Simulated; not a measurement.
# Geometry relaxation of CH$_{7}$BClN

CH$_{7}$BClN, computed with RKS PBE-D4/def2-SVP.

The input holds or restrains some coordinates. It belongs to a series of runs on one base structure; here: pulled along the bonds that form and break, towards end B. Figures and captions count atoms from 1; the log counts them from 0 in places.

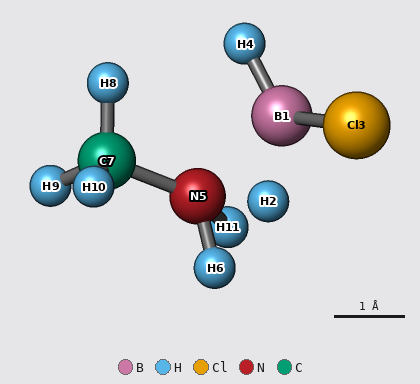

Fig. 1: The structure as given in the input (ball-and-stick view, seen at a tilt; atoms are numbered from 1 in the order of the input).

## Key numbers

| quantity | value |
| --- | --- |
| outcome | converged under the restraints of the input |
| total energy | −15825.0520 eV |
| mean-field energy | −15824.8647 eV |
| largest force (length of the vector) at the end, held atoms and coordinates included | 2.430 eV/Å |
| hardware | 2 threads of Intel Xeon (Granite Rapids), 32 GiB of memory available, shared host |
| wall time | 10 s (CPU time 19 s) |
| peak memory | 0.17 GiB |

## Input
```yaml
crystal:
  periodic: [false, false, false]
  atoms:
    - { symbol: B, position_ang: [0.0, 0.0, 0.0] }
    - { symbol: H, position_ang: [0.0, 0.0, 1.54] }
    - { symbol: Cl, position_ang: [1.6108, 0.0, -0.93] }
    - { symbol: H, position_ang: [-1.0305, 0.0, -0.595] }
    - { symbol: "N", position_ang: [0.3946, 1.7107, 0.5833] }
    - { symbol: H, position_ang: [1.1678, 1.8639, 1.292] }
    - { symbol: C, position_ang: [-0.3643, 2.8576, 0.0641] }
    - { symbol: H, position_ang: [-0.9567, 2.5406, -0.8194] }
    - { symbol: H, position_ang: [-1.0489, 3.2361, 0.8516] }
    - { symbol: H, position_ang: [0.339, 3.6635, -0.2326] }
    - { symbol: H, position_ang: [0.2018, 0.8748, 1.5631] }
basis:
  gaussian: { orbitals: def2-SVP }
hamiltonian:
  xc: pbe
  dispersion: d4
relax:
  f_tol: 0.15
  max_steps: 25
  restrain:
    - { distance: [0, 4], at: 1.55, k: 30.0 }
    - { distance: [10, 1], at: 0.66, k: 30.0 }
    - { distance: [0, 1], at: 2.39, k: 30.0 }
    - { distance: [10, 4], at: 2.26, k: 30.0 }
```

Command:
```bash
dft run input.yaml --threads 2 --pin off --max-ram 3072MiB --backend cpu --events-out ev --progress --plain --runs-dir out
```

## Output
```
The last accepted step is kept in [file] (removed where the run ends without a failure and the disk answers)
Engine: dft, x86_64-unknown-linux-gnu
Functional definition: PBE
  parameter kappa = 0.804
  parameter beta = 0.06672455060314922
  exchange = pbe_x(kappa = kappa, mu = beta*pi^2/3)
  correlation = pbe_c(beta = beta)
1085 factors; their error is unknown
mean field evaluation 1: about -15813.0024 eV, gradient 5.8e1 eV
mean field evaluation 2: about -15769.3244 eV, gradient 1.3e2 eV
mean field evaluation 4: about -15820.7822 eV, gradient 1.1e1 eV
mean field evaluation 8: about -15821.0778 eV, gradient 3.3e-1 eV
mean field evaluation 16: about -15821.0267 eV, gradient 2.6e-3 eV
mean field -15821.02667388 eV, -581.4120063881 hartree, gradient 2.0e-5 eV, S^2 0.000000; 0 other end points of the search recorded, 0 dependent functions left out
the calculation of the forces begins
reference -15821.02670747 eV, -581.4120076225 hartree; 21, 21 occupied and 74, 74 virtual orbitals, 1085 factors
relax step   1: F+E_penalty+E_count = -15821.22667915 eV  Δ(F+E_penalty+E_count) = +0.000e0 eV  max|allowed force component| = 3.927e0 eV/Å  E_restraint = 26.79621306 eV  max|allowed force component, restraints' pulls added| = 2.482e1 eV/Å  Δτ_max = 0.0000 Å  (29 SCF iters, accepted)
  distance B 0 - N 4 = 1.8500 Å
  distance H 10 - H 1 = 0.8981 Å
  distance B 0 - H 1 = 1.5400 Å
  distance H 10 - N 4 = 1.3023 Å
these checks for a lower state are left out or cut short: starts, cluster_reference, orbital_swaps, neighbouring_geometries, increment
1085 factors; their error is unknown
mean field -15821.20526006 eV, -581.4185693090 hartree, gradient 1.7e-5 eV, S^2 0.000000; 0 other end points of the search recorded, 0 dependent functions left out
[... from here on the field's lines of each further geometry are left out, up to the last ...]
relax step   2: F+E_penalty+E_count = -15821.40269167 eV  Δ(F+E_penalty+E_count) = -1.760e-1 eV  max|allowed force component| = 4.874e0 eV/Å  E_restraint = 11.58010962 eV  max|allowed force component, restraints' pulls added| = 1.590e1 eV/Å  Δτ_max = 0.1937 Å  (42 SCF iters, accepted)
relax step   3: F+E_penalty+E_count = -15822.41574852 eV  Δ(F+E_penalty+E_count) = -1.013e0 eV  max|allowed force component| = 5.473e0 eV/Å  E_restraint = 2.94411352 eV  max|allowed force component, restraints' pulls added| = 9.137e0 eV/Å  Δτ_max = 0.1950 Å  (39 SCF iters, accepted)
relax step   4: F+E_penalty+E_count = -15823.62569562 eV  Δ(F+E_penalty+E_count) = -1.210e0 eV  max|allowed force component| = 3.448e0 eV/Å  E_restraint = 0.24013896 eV  max|allowed force component, restraints' pulls added| = 2.949e0 eV/Å  Δτ_max = 0.1948 Å  (35 SCF iters, accepted)
relax step   5: F+E_penalty+E_count = -15824.36965821 eV  Δ(F+E_penalty+E_count) = -7.440e-1 eV  max|allowed force component| = 1.983e0 eV/Å  E_restraint = 0.14351856 eV  max|allowed force component, restraints' pulls added| = 1.041e0 eV/Å  Δτ_max = 0.1955 Å  (29 SCF iters, accepted)
relax step   6: F+E_penalty+E_count = -15824.48388905 eV  Δ(F+E_penalty+E_count) = -1.142e-1 eV  max|allowed force component| = 4.145e0 eV/Å  E_restraint = 0.14566679 eV  max|allowed force component, restraints' pulls added| = 3.988e0 eV/Å  Δτ_max = 0.1947 Å  (29 SCF iters, accepted)
relax step   7: F+E_penalty+E_count = -15824.85752486 eV  Δ(F+E_penalty+E_count) = -3.736e-1 eV  max|allowed force component| = 2.031e0 eV/Å  E_restraint = 0.17100186 eV  max|allowed force component, restraints' pulls added| = 7.496e-1 eV/Å  Δτ_max = 0.1945 Å  (29 SCF iters, accepted)
relax step   8: F+E_penalty+E_count = -15824.98495429 eV  Δ(F+E_penalty+E_count) = -1.274e-1 eV  max|allowed force component| = 2.074e0 eV/Å  E_restraint = 0.17223412 eV  max|allowed force component, restraints' pulls added| = 6.708e-1 eV/Å  Δτ_max = 0.2000 Å  (28 SCF iters, accepted)
relax step   9: F+E_penalty+E_count = -15825.02619958 eV  Δ(F+E_penalty+E_count) = -4.125e-2 eV  max|allowed force component| = 2.606e0 eV/Å  E_restraint = 0.16066913 eV  max|allowed force component, restraints' pulls added| = 5.028e-1 eV/Å  Δτ_max = 0.1992 Å  (27 SCF iters, accepted)
relax step  10: F+E_penalty+E_count = -15825.06659768 eV  Δ(F+E_penalty+E_count) = -4.040e-2 eV  max|allowed force component| = 2.446e0 eV/Å  E_restraint = 0.18538299 eV  max|allowed force component, restraints' pulls added| = 5.662e-1 eV/Å  Δτ_max = 0.1791 Å  (28 SCF iters, accepted)
the calculation of the forces begins
reference -15824.86470114 eV, -581.5530512884 hartree; 21, 21 occupied and 74, 74 virtual orbitals, 1085 factors
relax step  11: F+E_penalty+E_count = -15825.05200903 eV  Δ(F+E_penalty+E_count) = +1.459e-2 eV  max|allowed force component| = 2.325e0 eV/Å  E_restraint = 0.15894587 eV  max|allowed force component, restraints' pulls added| = 1.478e-1 eV/Å  Δτ_max = 0.0479 Å  (30 SCF iters, accepted)
  distance B 0 - N 4 = 1.4698 Å
  distance H 10 - H 1 = 0.7227 Å
  distance B 0 - H 1 = 2.3995 Å
  distance H 10 - N 4 = 2.2716 Å
1085 factors; their error is unknown
mean field evaluation 96: about -15824.9126 eV, gradient 2.3e-1 eV
```

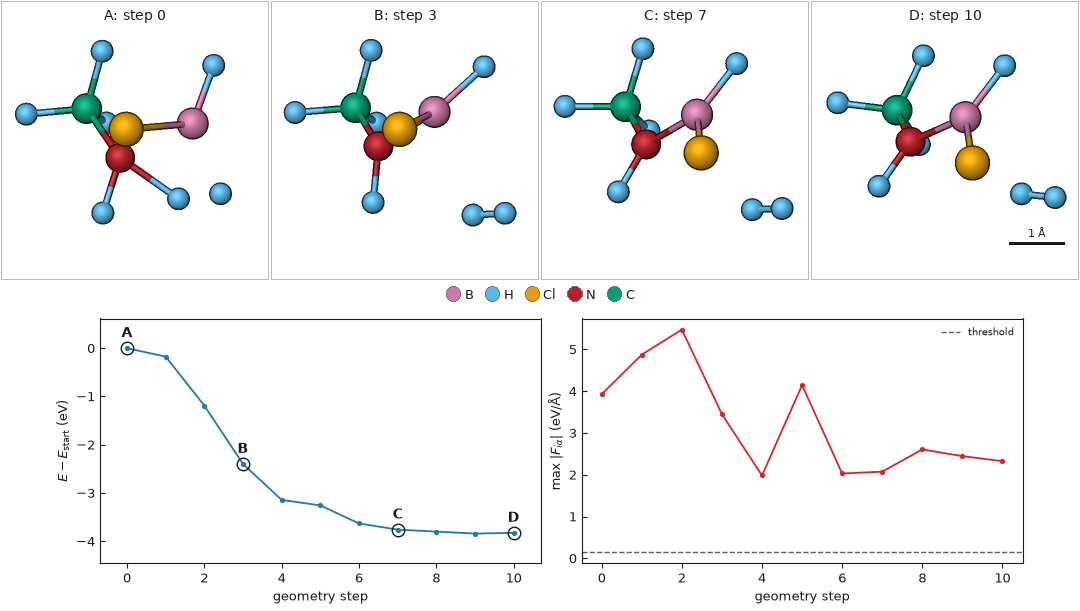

Fig. 2: Frames of the restrained relaxation (ball-and-stick view, seen at a tilt) above the curves, on which the letters mark them (the first geometry is step 0 here and step 1 in the log).

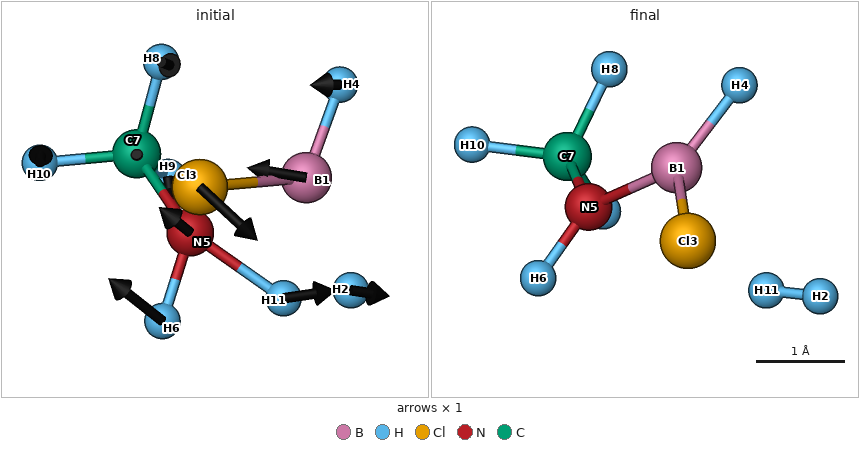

Fig. 3: Before (left) and after (right) the restrained relaxation, at one scale (ball-and-stick view, seen at a tilt). The black arrows give the displacements, at true length. After 10 geometry steps the energy has fallen by 3.825 eV. Largest force component: 3.9 eV/Å at the start, 2.3 eV/Å at the end. Cl3 moves most after the best rigid fit: 0.93 Å. By element the largest moves are Cl 0.93 Å, H 0.88 Å, B 0.69 Å, N 0.52 Å, C 0.11 Å. Among the contacts that change: N5–H11 1.302 → 2.272 Å, B1–N5 1.850 → 1.470 Å, H2–H11 0.898 → 0.723 Å, B1–Cl3 1.860 → 1.773 Å. Among the angles that change: H6–N5–C7 120.0° → 115.3°, N5–C7–H9 109.5° → 112.7°. (Atoms are counted from 1 in the order of the input.)

```
mean field -15824.86466832 eV, -581.5530500823 hartree, gradient 2.4e-5 eV, S^2 0.000000; 1 other end points of the search recorded, 0 dependent functions left out
the calculation of the forces begins
reference -15824.86470114 eV, -581.5530512884 hartree; 21, 21 occupied and 74, 74 virtual orbitals, 1085 factors
Total energy: -15825.05204185 eV, -581.5599359326 hartree
Atom 0 at     0.354628     0.476695    -0.352451 Å, force     0.416832     2.324874     0.570265 eV/Å
Atom 1 at    -0.294877    -0.198710     1.856508 Å, force    -0.290453    -1.871859     0.589131 eV/Å
Atom 2 at     1.712916    -0.662143    -0.325313 Å, force     0.019853     0.001396    -0.041758 eV/Å
Atom 3 at    -0.730781     0.129320    -0.761208 Å, force     0.004034     0.012864    -0.074353 eV/Å
Atom 4 at     0.566404     1.856899     0.106229 Å, force    -0.248291    -1.907497    -1.045105 eV/Å
Atom 5 at     1.488017     2.113977     0.468609 Å, force     0.009664    -0.041883    -0.001394 eV/Å
Atom 6 at    -0.429374     2.911066     0.140812 Å, force     0.044728    -0.060715    -0.057710 eV/Å
Atom 7 at    -1.302370     2.626409    -0.479172 Å, force     0.019029    -0.009900     0.031036 eV/Å
Atom 8 at    -0.802188     3.118042     1.171000 Å, force     0.017799    -0.000479     0.010623 eV/Å
Atom 9 at    -0.022634     3.861678    -0.265939 Å, force    -0.037685     0.006882    -0.000153 eV/Å
Atom 10 at    -0.226141     0.513967     1.758025 Å, force     0.044491     1.546317     0.019418 eV/Å
Dipole moment:    -0.072222     0.482972     0.138842 e Å
```

## Trajectory as extended XYZ (Å, eV, eV/Å), 11 frames, from step=1 to step=11
```
11
Properties=species:S:1:pos:R:3:forces:R:3 step=1 energy=-15821.22668
B     0.0000    0.0000    0.0000    3.5622   3.5205   1.7173
H     0.0000    0.0000    1.5400   -0.4369  -3.9266  -0.8684
Cl    1.6108    0.0000   -0.9300   -0.5534  -1.8470  -0.2030
H    -1.0305    0.0000   -0.5950   -0.6328  -0.3207   0.1929
N     0.3946    1.7107    0.5833   -0.8942  -0.3020   1.0718
H     1.1678    1.8639    1.2920    0.1528   0.4987  -1.7818
C    -0.3643    2.8576    0.0641    0.5867  -0.1942   1.0591
H    -0.9567    2.5406   -0.8194    0.1141  -0.0419   0.1152
H    -1.0489    3.2361    0.8516   -0.2290   0.3383  -0.2298
H     0.3390    3.6635   -0.2326   -0.1675   0.1388  -0.0727
H     0.2018    0.8748    1.5631   -1.5018   2.1360  -1.0008
11
Properties=species:S:1:pos:R:3:forces:R:3 step=2 energy=-15821.40269
B     0.0424    0.1210   -0.1214    3.1975   4.8741   1.1735
H     0.0012   -0.0266    1.7319   -0.2778  -2.8009   0.1960
Cl    1.6321   -0.0267   -0.9550   -0.4822  -1.8842  -0.2606
H    -1.0417   -0.0023   -0.6015   -0.4727  -0.6472   0.3297
N     0.4161    1.7402    0.4639   -0.2577  -1.4032   1.2863
H     1.1577    1.8698    1.2488   -1.1784  -0.0916  -1.9854
C    -0.3670    2.8721    0.0602    0.6996  -0.2880   0.1180
H    -0.9567    2.5438   -0.8194   -0.1293   0.3081  -0.0511
H    -1.0515    3.2391    0.8512   -0.3291   0.2853  -0.0201
H     0.3365    3.6708   -0.2352   -0.2797   0.6093  -0.2248
H     0.1445    0.7460    1.6936   -0.4901   1.0384  -0.5615
11
Properties=species:S:1:pos:R:3:forces:R:3 step=3 energy=-15822.41575
B     0.0898    0.2756   -0.2303    1.5643   5.4726   0.4197
H    -0.0096   -0.0680    1.8773   -0.5210  -3.2231   1.0493
Cl    1.6355   -0.0579   -0.9642    0.4731  -2.2328  -0.4436
H    -1.0438   -0.0151   -0.5915    0.3845  -0.3633   0.3218
N     0.4514    1.7703    0.3382    0.4927  -3.0355   1.6156
H     1.1250    1.8615    1.2165   -1.4411  -0.1814  -2.5816
C    -0.3624    2.8771    0.0516   -0.3764   0.2900  -0.2025
H    -0.9613    2.5516   -0.8222   -0.2429   0.5917  -0.1289
H    -1.0535    3.2391    0.8504   -0.1228   0.1157   0.1040
H     0.3297    3.6839   -0.2411   -0.3467   0.7481  -0.2818
H     0.1128    0.6290    1.8324    0.1362   1.8180   0.1280
11
Properties=species:S:1:pos:R:3:forces:R:3 step=4 energy=-15823.62570
B     0.1286    0.4468   -0.3148    1.1092   2.5601   0.2535
H    -0.0299   -0.1362    1.9783   -0.5855  -3.4484   0.5289
Cl    1.6602   -0.1374   -0.9690    0.1257  -1.6430  -0.2133
H    -1.0155   -0.0139   -0.5758    0.9534   0.4131   0.1423
N     0.4905    1.7861    0.2703   -1.0925  -2.3068   0.5290
H     1.0760    1.8517    1.1200    0.2229  -0.1047  -0.8731
C    -0.3674    2.8828    0.0486   -0.4527   0.7459  -0.4877
H    -0.9730    2.5744   -0.8266   -0.2862   0.6088  -0.0618
H    -1.0555    3.2408    0.8576    0.1248  -0.1713   0.1058
H     0.3113    3.7060   -0.2487   -0.4795   0.6188  -0.1917
H     0.0884    0.5463    1.9772    0.3605   2.7274   0.2683
11
Properties=species:S:1:pos:R:3:forces:R:3 step=5 energy=-15824.36966
B     0.1926    0.4801   -0.3306    0.9665   1.9089   0.1542
H    -0.0390   -0.2162    1.9712   -0.2347  -1.9613   0.1890
Cl    1.6729   -0.3312   -0.9471   -0.4277  -0.4870   0.4167
H    -0.9357    0.0323   -0.5824    0.5468   0.3193  -0.0606
N     0.4679    1.8036    0.2692   -0.3180  -1.9832   0.0580
H     1.1507    1.8900    1.0502   -0.1150   0.0421  -1.0414
C    -0.3968    2.9209    0.0390   -0.1151   0.2983  -0.2136
H    -1.0283    2.6496   -0.8303   -0.1742   0.2985   0.0525
H    -1.0609    3.2470    0.8774    0.1056  -0.1040   0.0514
H     0.2447    3.7767   -0.2668   -0.3200   0.2544  -0.0275
H     0.0453    0.4944    2.0673    0.0857   1.4139   0.4213
11
Properties=species:S:1:pos:R:3:forces:R:3 step=6 energy=-15824.48389
B     0.2510    0.4857   -0.3365   -0.3628   2.7462   0.8418
H    -0.0245   -0.2638    1.9342   -0.1096  -1.5939   0.1608
Cl    1.6279   -0.4536   -0.8025    0.7688  -0.7776   0.0954
H    -0.8636    0.0775   -0.6237    0.1294   0.2520  -0.1414
N     0.4580    1.8124    0.3005   -4.1449  -2.6796  -4.1282
H     1.1851    1.9320    0.8811    3.9074   0.8555   2.5850
C    -0.4091    2.9419    0.0511   -0.0164   0.0079  -0.0775
H    -1.0680    2.6928   -0.8052   -0.0848   0.0903   0.1235
H    -1.0530    3.2467    0.9090    0.0520  -0.0146   0.0546
H     0.1937    3.8236   -0.2654   -0.1210   0.0392   0.0640
H     0.0160    0.4521    2.0746   -0.0181   1.0745   0.4220
11
Properties=species:S:1:pos:R:3:forces:R:3 step=7 energy=-15824.85752
B     0.2513    0.5017   -0.3490    0.5266   1.9766   0.8045
H    -0.0102   -0.2998    1.9037   -0.0577  -1.5302   0.1798
Cl    1.6463   -0.5800   -0.6558   -0.3011   0.2019   0.3269
H    -0.8546    0.1281   -0.6782    0.0345   0.1324  -0.2528
N     0.4360    1.8223    0.2836    0.0263  -2.0309  -1.3334
H     1.2903    1.9777    0.8322   -0.0580   0.1798  -0.3355
C    -0.4337    2.9568    0.0557   -0.0339   0.0859  -0.0281
H    -1.1256    2.7207   -0.7781   -0.0552   0.0071   0.1304
H    -1.0442    3.2504    0.9413    0.0535  -0.0128   0.0212
H     0.1491    3.8489   -0.2715   -0.0618  -0.0449   0.0796
H     0.0088    0.4205    2.0332   -0.0731   1.0352   0.4074
11
Properties=species:S:1:pos:R:3:forces:R:3 step=8 energy=-15824.98495
B     0.2701    0.5029   -0.3440    0.5462   2.0267   0.7587
H    -0.0464   -0.3131    1.8975   -0.0870  -1.5977   0.2983
Cl    1.6276   -0.6556   -0.4716   -0.2328   0.2525   0.1250
H    -0.8244    0.1698   -0.7523    0.0784   0.1113  -0.1038
N     0.4750    1.8421    0.2367   -0.0356  -2.0745  -1.2760
H     1.3780    2.0486    0.6851   -0.2211   0.0206  -0.1961
C    -0.4475    2.9494    0.0813    0.1301   0.1767  -0.1208
H    -1.1809    2.7151   -0.7167   -0.0324  -0.0223   0.1318
H    -1.0094    3.2118    1.0077    0.0545  -0.0616   0.0214
H     0.0996    3.8609   -0.2521   -0.1097  -0.0162   0.0614
H    -0.0280    0.4154    1.9455   -0.0904   1.1845   0.2999
11
Properties=species:S:1:pos:R:3:forces:R:3 step=9 energy=-15825.02620
B     0.3081    0.4631   -0.3102    0.6250   2.6062   0.4005
H    -0.1942   -0.2864    1.9148   -0.2664  -1.8564   0.6784
Cl    1.6822   -0.6510   -0.3411    0.0503  -0.0695   0.0194
H    -0.7599    0.1446   -0.7395   -0.3569  -0.1915  -0.1535
N     0.5139    1.8494    0.1309    0.0272  -1.6486  -0.7667
H     1.4267    2.1048    0.5202    0.0179  -0.1311  -0.0570
C    -0.4344    2.9489    0.1062   -0.1981  -0.4149   0.0348
H    -1.2561    2.7090   -0.5938   -0.1047   0.0052   0.0338
H    -0.8821    3.1632    1.1050    0.0034  -0.0453  -0.0026
H     0.0322    3.8830   -0.2457    0.1703   0.1918  -0.1156
H    -0.1228    0.4188    1.7704    0.0320   1.5542  -0.0715
11
Properties=species:S:1:pos:R:3:forces:R:3 step=10 energy=-15825.06660
B     0.3609    0.4631   -0.3423    0.4672   2.4462   0.4219
H    -0.3011   -0.1929    1.8819   -0.2034  -1.6373   0.5402
Cl    1.7340   -0.6604   -0.3670   -0.0415   0.0297   0.0402
H    -0.7197    0.1278   -0.7624   -0.0875  -0.0791  -0.0388
N     0.5653    1.8472    0.1081   -0.0982  -1.7401  -0.9516
H     1.4974    2.1189    0.4444   -0.1580  -0.1049  -0.0356
C    -0.4303    2.9083    0.1421    0.0140  -0.1595  -0.0338
H    -1.3019    2.6382   -0.4923    0.1045  -0.0158   0.1004
H    -0.8124    3.1086    1.1741    0.0525  -0.0199  -0.0923
H    -0.0142    3.8606   -0.2528   -0.0317  -0.0272   0.0195
H    -0.2644    0.5277    1.7833   -0.0179   1.3078   0.0299
11
Properties=species:S:1:pos:R:3:forces:R:3 step=11 energy=-15825.05201
B     0.3546    0.4767   -0.3525    0.4168   2.3249   0.5703
H    -0.2949   -0.1987    1.8565   -0.2905  -1.8719   0.5891
Cl    1.7129   -0.6621   -0.3253    0.0199   0.0014  -0.0418
H    -0.7308    0.1293   -0.7612    0.0040   0.0129  -0.0744
N     0.5664    1.8569    0.1062   -0.2483  -1.9075  -1.0451
H     1.4880    2.1140    0.4686    0.0097  -0.0419  -0.0014
C    -0.4294    2.9111    0.1408    0.0447  -0.0607  -0.0577
H    -1.3024    2.6264   -0.4792    0.0190  -0.0099   0.0310
H    -0.8022    3.1180    1.1710    0.0178  -0.0005   0.0106
H    -0.0226    3.8617   -0.2659   -0.0377   0.0069  -0.0002
H    -0.2261    0.5140    1.7580    0.0445   1.5463   0.0194
```
